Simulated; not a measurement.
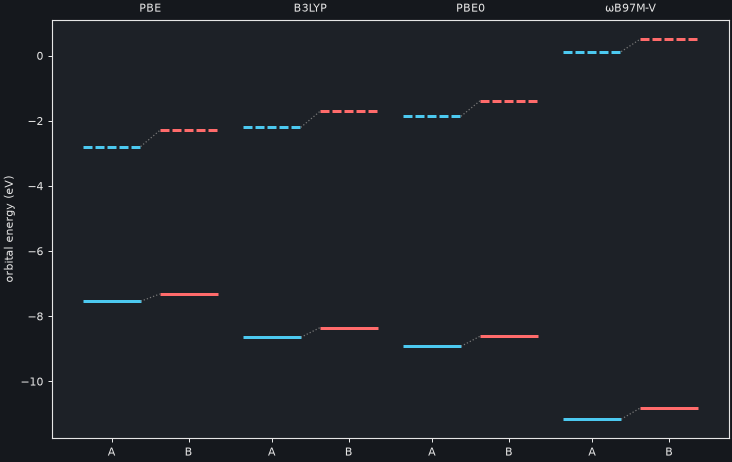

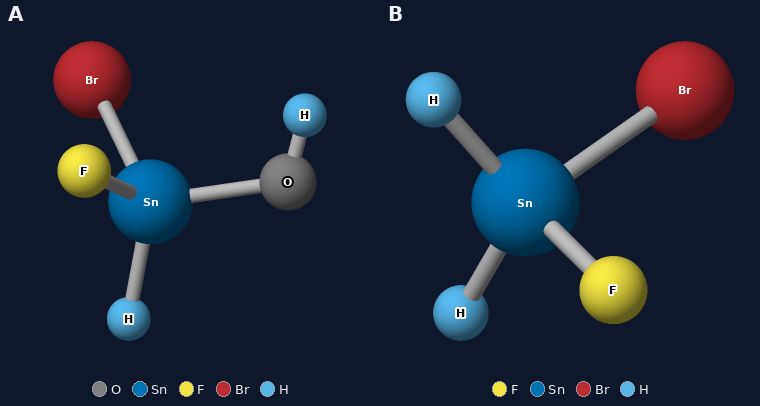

One change: A, SnH₂OBrF (SMILES [OH][Sn@@H]([F])[Br]), becomes B, SnH₂BrF (SMILES [F][SnH2][Br]). OH on Sn is replaced by H. HOMO (solid) and LUMO (dashed) computed in def2-TZVPP at PBE0-D4/def2-TZVP geometries, both minima by their frequencies, gas phase. Empty levels above zero depend strongly on the basis.

> What does the change do to HOMO and LUMO?

PBE: the HOMO rises by 0.22 eV, the LUMO rises by 0.50 eV, and the separation goes from 4.75 to 5.02 eV. B3LYP: the HOMO rises by 0.30 eV, the LUMO rises by 0.49 eV, and the separation goes from 6.45 to 6.64 eV. PBE0: the HOMO rises by 0.31 eV, the LUMO rises by 0.48 eV, and the separation goes from 7.06 to 7.23 eV. ωB97M-V: the HOMO rises by 0.35 eV, the LUMO rises by 0.39 eV, and the separation goes from 11.28 to 11.32 eV.

> Do the functionals agree on the effect?

They agree on the direction for both levels; the HOMO shift lies between 0.22 and 0.35 eV and the LUMO shift between 0.39 and 0.50 eV, while the separations themselves differ by up to 6.5 eV between functionals.

Caveats: core potentials past krypton; spin-orbit coupling is left out, and with Sn it can shift these values.
